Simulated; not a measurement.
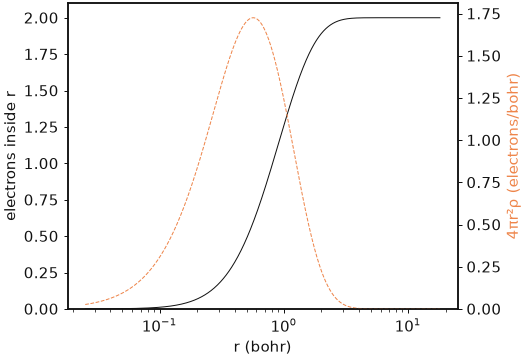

System: the neutral helium atom, configuration 1s2. Method: scalar-relativistic Kohn-Sham, LB94 model potential, spin-polarised, spherical densities, finite nucleus; computed with the in-house radial solver.

The plot shows the number of electrons inside radius r (solid) and the radial density 4πr²ρ (dashed).

**Read the plot.**

The count levels off at 2 electrons. Half of them lie within 0.810 bohr, 90 % within 1.70 bohr and 99 % within 2.78 bohr. The radial density has a single maximum, so no shell boundary shows.

Time and hardware: the run behind this took 5.9 s on one thread (processor not recorded).
